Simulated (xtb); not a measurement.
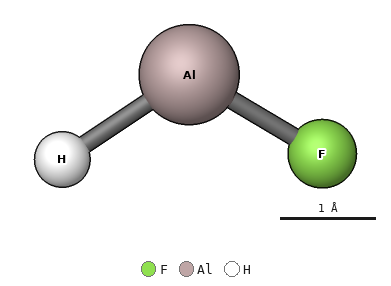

The input geometry (ball-and-stick view, seen on its broad side). Sticks mark near contacts. Bond lengths as drawn: Al–F 1.66 Å and Al–H 1.61 Å.

Geometry relaxation, with input and output: AlHF (part 1 of 2)

AlHF, multiplicity 2, computed with GFN2-xTB, ALPB solvent thf (xtb 6.7.1 later snapshot).

The geometry comes from this level: PBE0-D4/def2-TZVP.

**The program's output**
```
* xtb version 6.7.1
   ID    Z sym.   atoms
    1    9 F      1
    2   13 Al     2
    3    1 H      3

           -------------------------------------------------
          |                Calculation Setup                |
           -------------------------------------------------

          program call               : xtb mol.xyz --gfn 2 -u 1 -o tight --alpb thf
          coordinate file            : mol.xyz
          omp threads                :                     1

           -------------------------------------------------
          |                 G F N 2 - x T B                 |
           -------------------------------------------------

      * Hamiltonian:
        H0-scaling (s, p, d)           1.850000    2.230000    2.230000
        zeta-weighting                 0.500000
      * Dispersion:
        s8                             2.700000
        a1                             0.520000
        a2                             5.000000
        s9                             5.000000
      * Repulsion:
        kExp                           1.500000    1.000000
        rExp                           1.000000
      * Coulomb:
        alpha                          2.000000
        third order                    shell-resolved
        anisotropic                    true
        a3                             3.000000
        a5                             4.000000
        cn-shift                       1.200000
        cn-exp                         4.000000
        max-rad                        5.000000

      * Solvation model:               ALPB
        Solvent                        thf
        Parameter file                 internal GFN2-xTB/ALPB
        Dielectric constant                7.6000E+00
        Reference state                gsolv [1 M gas/solution]
        Free energy shift                  5.3248E-03 Eh       3.3414E+00 kcal/mol
        Temperature                        2.9815E+02 K
        Density                            8.8300E-01 kg/L
        Solvent mass                       7.2106E+01 g/mol
        Interaction kernel             P16
        Born radius scaling (c1)           1.7311E+00
        Born radii integrator          GBOBC
        Born offset                        0.0000E+00 a0       0.0000E+00 AA
        H-bond correction              true
        Ion screening                  false
        Surface tension                    1.0000E-05 Eh       1.5569E+01 dyn/cm
        Grid points                               230 per atom

          ...................................................
          :                      SETUP                      :
          :.................................................:
          :  # basis functions                  15          :
          :  # atomic orbitals                  14          :
          :  # shells                            6          :
          :  # electrons                        11          :
          :  max. iterations                   250          :
          :  Hamiltonian                  GFN2-xTB          :
          :  restarted?                      false          :
          :  GBSA solvation                   true          :
          :  PC potential                    false          :
          :  electronic temp.          300.0000000     K    :
          :  accuracy                    1.0000000          :
          :  -> integral cutoff          0.2500000E+02      :
          :  -> integral neglect         0.1000000E-07      :
          :  -> SCF convergence          0.1000000E-05 Eh   :
          :  -> wf. convergence          0.1000000E-03 e    :
          :  Broyden damping             0.4000000          :
          :  net charge                          0          :
          :  unpaired electrons                  1          :
          ...................................................

 iter      E             dE          RMSdq      gap      omega  full diag
   1     -6.3416545 -0.634165E+01  0.184E+01    1.97       0.0  T
   2     -6.3536758 -0.120213E-01  0.117E+01    2.51       1.0  T
   3     -6.3538705 -0.194648E-03  0.238E+00    3.14       1.0  T
   4     -6.3575923 -0.372179E-02  0.180E+00    2.89       1.0  T
   5     -6.3577497 -0.157456E-03  0.102E+00    2.91       1.0  T
   6     -6.3577770 -0.272803E-04  0.296E-01    2.92       1.0  T
   7     -6.3577849 -0.787267E-05  0.179E-01    2.92       1.0  T
   8     -6.3577866 -0.168544E-05  0.108E-01    2.94       1.0  T
   9     -6.3577895 -0.291317E-05  0.412E-03    2.93      14.0  T
  10     -6.3577895  0.334735E-08  0.434E-03    2.93      13.3  T
  11     -6.3577895 -0.443859E-08  0.988E-04    2.93      58.4  T
  12     -6.3577895 -0.169632E-09  0.142E-04    2.93     406.8  T

   *** convergence criteria satisfied after 12 iterations ***

         #    Occupation            Energy/Eh            Energy/eV
      -------------------------------------------------------------
         1        2.0000           -0.8142409             -22.1566
         2        2.0000           -0.5300623             -14.4237
         3        2.0000           -0.5196388             -14.1401
         4        2.0000           -0.5195478             -14.1376
         5        2.0000           -0.4665207             -12.6947
         6        1.0000           -0.3382166              -9.2033 (HOMO)
         7                         -0.2304607              -6.2712 (LUMO)
         8                         -0.1975688              -5.3761
         9                         -0.1887297              -5.1356
        10                         -0.1601460              -4.3578
        11                         -0.0933510              -2.5402
       ...                                ...                  ...
        14                          0.8604031              23.4128
      -------------------------------------------------------------
                  HL-Gap            0.1077560 Eh            2.9322 eV
             Fermi-level           -0.3433537 Eh           -9.3431 eV

 SCC (total)                   0 d,  0 h,  0 min,  0.002 sec
 SCC setup                      ...        0 min,  0.000 sec (  6.613%)
 Dispersion                     ...        0 min,  0.000 sec (  1.149%)
 classical contributions        ...        0 min,  0.000 sec (  0.229%)
 integral evaluation            ...        0 min,  0.000 sec ( 12.043%)
 iterations                     ...        0 min,  0.001 sec ( 64.415%)
 molecular gradient             ...        0 min,  0.000 sec ( 12.064%)
 printout                       ...        0 min,  0.000 sec (  2.713%)

         :::::::::::::::::::::::::::::::::::::::::::::::::::::
         ::                     SUMMARY                     ::
         :::::::::::::::::::::::::::::::::::::::::::::::::::::
         :: total energy              -6.341101252996 Eh    ::
         :: w/o Gsasa/hb/shift        -6.337032404441 Eh    ::
         :: gradient norm              0.006689940897 Eh/a0 ::
         :: HOMO-LUMO gap              2.932189242076 eV    ::
         ::.................................................::
         :: SCC energy                -6.357789475928 Eh    ::
         :: -> isotropic ES            0.028278174273 Eh    ::
         :: -> anisotropic ES          0.002625092447 Eh    ::
         :: -> anisotropic XC         -0.001600746840 Eh    ::
         :: -> dispersion             -0.000768211975 Eh    ::
         :: -> Gsolv                  -0.005437422567 Eh    ::
         ::    -> Gelec               -0.001368574011 Eh    ::
         ::    -> Gsasa               -0.008498494104 Eh    ::
         ::    -> Ghb                 -0.000895169896 Eh    ::
         ::    -> Gshift               0.005324815444 Eh    ::
         :: repulsion energy           0.016688222932 Eh    ::
         :: add. restraining           0.000000000000 Eh    ::
         :: total charge              -0.000000000000 e     ::
         :::::::::::::::::::::::::::::::::::::::::::::::::::::

      -----------------------------------------------------------
     |                   =====================                   |
     |                        A N C O P T                        |
     |                   =====================                   |
     |               Approximate Normal Coordinate               |
     |                Rational Function Optimizer                |
      -----------------------------------------------------------

          ...................................................
          :                      SETUP                      :
          :.................................................:
          :   optimization level             tight          :
          :   max. optcycles                   200          :
          :   ANC micro-cycles                  20          :
          :   degrees of freedom                 3          :
          :.................................................:
          :   RF solver                   davidson          :
          :   write xtbopt.log                true          :
          :   linear?                        false          :
          :   energy convergence         0.1000000E-05 Eh   :
          :   grad. convergence          0.8000000E-03 Eh/α :
          :   maximum RF displ.          1.0000000          :
          :   Hlow (freq-cutoff)         0.1000000E-01      :
          :   Hmax (freq-cutoff)         5.0000000          :
          :   S6 in model hess.         20.0000000          :
          ...................................................

generating ANC from exact Hessian ...
Using Lindh-Hessian (1995)
 Shifting diagonal of input Hessian by    0.0000000000000000
 Lowest  eigenvalues of input Hessian
    0.000000    0.000000    0.000000    0.000000    0.000000    0.000000
    0.028112    0.253439    1.331031
 Highest eigenvalues
    0.000000    0.000000    0.000000    0.028112    0.253439    1.331031

........................................................................
.............................. CYCLE    1 ..............................
........................................................................

 iter      E             dE          RMSdq      gap      omega  full diag
   1     -6.3577895 -0.635779E+01  0.915E-06    2.93       0.0  T
   2     -6.3577895 -0.239808E-13  0.463E-06    2.93   12482.8  T
   3     -6.3577895 -0.444089E-14  0.159E-06    2.93   36206.5  T
     SCC iter.                  ...        0 min,  0.000 sec
     gradient                   ...        0 min,  0.000 sec
 * total energy  :    -6.3411013 Eh     change       -0.5298872E-11 Eh
   gradient norm :     0.0066896 Eh/α   predicted     0.0000000E+00 (-100.00%)
   displ. norm   :     0.0262115 α      lambda       -0.1684775E-03
   maximum displ.:     0.0255431 α      in ANC's #2, #1, #3, ...

........................................................................
.............................. CYCLE    2 ..............................
........................................................................

 iter      E             dE          RMSdq      gap      omega  full diag
   1     -6.3584909 -0.635849E+01  0.177E-01    2.91       0.0  T
   2     -6.3584974 -0.646350E-05  0.168E-01    2.91       1.0  T
   3     -6.3584975 -0.912183E-07  0.139E-01    2.91       1.0  T
   4     -6.3584976 -0.966466E-07  0.175E-02    2.91       3.3  T
   5     -6.3584976 -0.661363E-08  0.325E-03    2.91      17.8  T
   6     -6.3584976 -0.456918E-09  0.168E-03    2.91      34.3  T
   7     -6.3584976 -0.123343E-09  0.182E-04    2.91     317.9  T
   8     -6.3584976 -0.107825E-11  0.778E-05    2.91     741.7  T
     SCC iter.                  ...        0 min,  0.000 sec
     gradient                   ...        0 min,  0.000 sec
 * total energy  :    -6.3412170 Eh     change       -0.1157840E-03 Eh
   gradient norm :     0.0025718 Eh/α   predicted    -0.8429524E-04 ( -27.20%)
   displ. norm   :     0.0151663 α      lambda       -0.3638702E-04
   maximum displ.:     0.0148297 α      in ANC's #2, #1, #3, ...

........................................................................
.............................. CYCLE    3 ..............................
........................................................................

 iter      E             dE          RMSdq      gap      omega  full diag
   1     -6.3588750 -0.635887E+01  0.981E-02    2.90       0.0  T
   2     -6.3588763 -0.132358E-05  0.785E-02    2.89       1.0  T
   3     -6.3588763 -0.255526E-07  0.588E-02    2.90       1.0  T
   4     -6.3588763 -0.142355E-07  0.556E-03    2.90      10.4  T
   5     -6.3588763 -0.191085E-08  0.196E-03    2.90      29.4  T
   6     -6.3588763 -0.547216E-10  0.186E-04    2.90     310.8  T
   7     -6.3588763 -0.554845E-11  0.481E-05    2.90    1200.0  T
     SCC iter.                  ...        0 min,  0.000 sec
     gradient                   ...        0 min,  0.000 sec
 * total energy  :    -6.3412341 Eh     change       -0.1704196E-04 Eh
   gradient norm :     0.0003784 Eh/α   predicted    -0.1819819E-04 (   6.78%)
   displ. norm   :     0.0032602 α      lambda       -0.4071868E-06
   maximum displ.:     0.0027912 α      in ANC's #1, #2, #3, ...

........................................................................
.............................. CYCLE    4 ..............................
........................................................................
```

The xtb run behind this (3 atoms in its input) took 0.03 s of wall time on one thread of Arm Neoverse V1. Command: `xtb mol.xyz --gfn 2 -u 1 -o tight --alpb thf > out.txt`. The host was shared with other jobs, which can slow a run.
